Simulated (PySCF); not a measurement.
Atomic calculation, with input and output: F³⁺

System: F³⁺, configuration 1s2 2s2 2p2, multiplicity 3.
Method: unrestricted r2SCAN, x2c-QZVPPall plus 1 even-tempered diffuse shell per l, spin-free X2C-1e, Gaussian nucleus (PySCF).

**Input file**
```python
from pyscf import gto, scf, dft, mp, cc
import basis_set_exchange as bse
mol = gto.M(atom="F 0 0 0", charge=3, spin=2, symmetry="D2h",
            basis=gto.basis.parse(bse.get_basis("x2c-QZVPPall", elements=["F"], fmt="nwchem", augment_diffuse=1)),
            nucmod="G")
mf = dft.UKS(mol, xc="R2SCAN").sfx2c1e()
mf.irrep_nelec = {'Ag': (2, 2), 'B1u': (1, 0), 'B2u': (1, 0)}
mf.kernel()
```

The script is an equivalent of what the driver set up; the driver started from orbitals of its own, so the log can be shorter than this script's would be, and it computed the properties (radii, ⟨L²⟩, response) afterwards. It held the occupations shell by shell, which the script's counts by irreducible representation don't always enforce.

**The program's output (extracts)**
```
damping factor = 0
level_shift factor = 0
DIIS = <class 'pyscf.scf.diis.CDIIS'>
diis_start_cycle = 1
diis_space = 10
diis_damp = 0
SCF conv_tol = 1e-09
SCF conv_tol_grad = None
number electrons alpha = 4  beta = 2
XC functionals = R2SCAN
    J. W. Furness, A. D. Kaplan, J. Ning, J. P. Perdew, and J. Sun.,  J. Phys. Chem. Lett. 11, 8208-8215 (2020)
    J. W. Furness, A. D. Kaplan, J. Ning, J. P. Perdew, and J. Sun.,  J. Phys. Chem. Lett. 11, 9248-9248 (2020)
    J. W. Furness, A. D. Kaplan, J. Ning, J. P. Perdew, and J. Sun.,  J. Phys. Chem. Lett. 11, 8208-8215 (2020)
    J. W. Furness, A. D. Kaplan, J. Ning, J. P. Perdew, and J. Sun.,  J. Phys. Chem. Lett. 11, 9248-9248 (2020)
cycle= 1 E= -95.5658420980642  delta_E= -0.00417  |g|= 0.015  |ddm|= 0.0365
cycle= 2 E= -95.5658816189225  delta_E= -3.95e-05  |g|= 0.00163  |ddm|= 0.00334
cycle= 3 E= -95.5658821838299  delta_E= -5.65e-07  |g|= 8.13e-05  |ddm|= 0.000424
cycle= 4 E= -95.5658821849213  delta_E= -1.09e-09  |g|= 1.45e-05  |ddm|= 3.18e-05
cycle= 5 E= -95.5658821849503  delta_E= -2.9e-11  |g|= 3.79e-07  |ddm|= 4.34e-06
converged SCF energy = -95.5658821849503  <S^2> = 2.0021666  2S+1 = 3.0014441
```

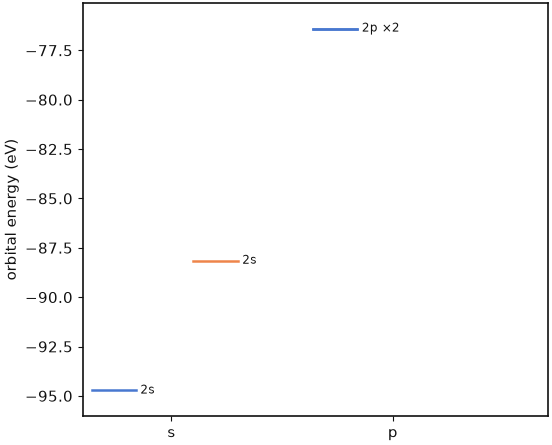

**Figure 1.** Orbital energies of the mean field, from the top down to −94.7 eV, by angular momentum, α spin at the left of each column and β at the right; ×n counts the orbitals under one label. The highest filled orbital is 2p α at −76.4 eV, the lowest empty one p α at −73.1 eV.

**Results in brief**

- outcome: converged
- total energy: −95.565882 hartree
- ⟨S²⟩: 2.002
- ⟨L²⟩: 2.00
- SCF iterations: 5
- hardware: 1 CPU thread, shared host
- CPU time: 0.88 s (integrals apart)
